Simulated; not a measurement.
# Layer-resolved density of states of honeycomb AlN under 2H-WS₂

The density of states of honeycomb AlN under 2H-WS₂, projected onto the atoms of each layer (PBE-D3(BJ), 18 × 18 k-points in the plane). Symbols along the top name the layers, the dashed line is the valence edge. The brightest or darkest 1 % of values share one colour.

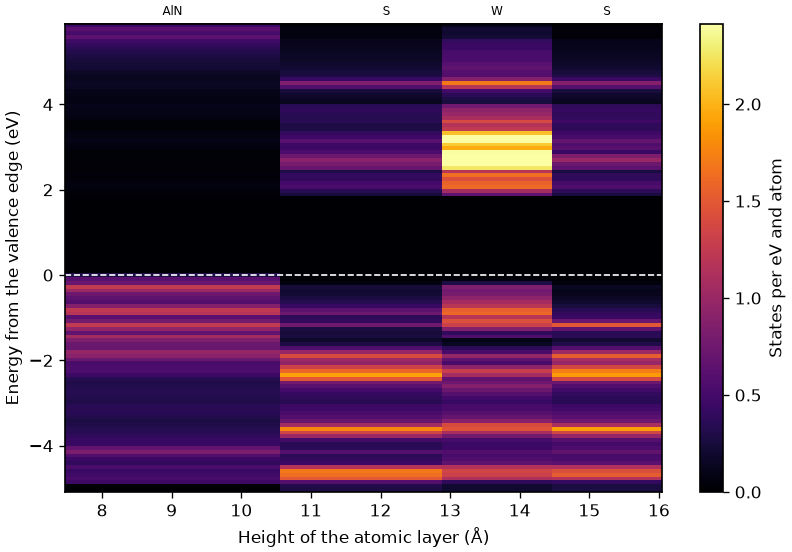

On this mesh of k-points the gap is 1.84 eV, and no layer has states in it. In the top 1 eV of the valence band the W layer at 13.7 Å has the most states per atom (0.86 per eV), in the lowest 1 eV of the conduction band the W layer at 13.7 Å (1.67). Spin–orbit coupling is left out. Both sheets share one cell in the plane, so at least one of them is strained.

Values given without a source come from calculations.

Cost of the run (SCF, bands and DOS, PBE-D3(BJ), AlWS2N, 5 atoms, k-mesh 18×18×1, cutoff 420 eV): 54 s of wall time on 2 threads of Intel Xeon at 2.50GHz (Skylake/Cascade Lake), shared host.
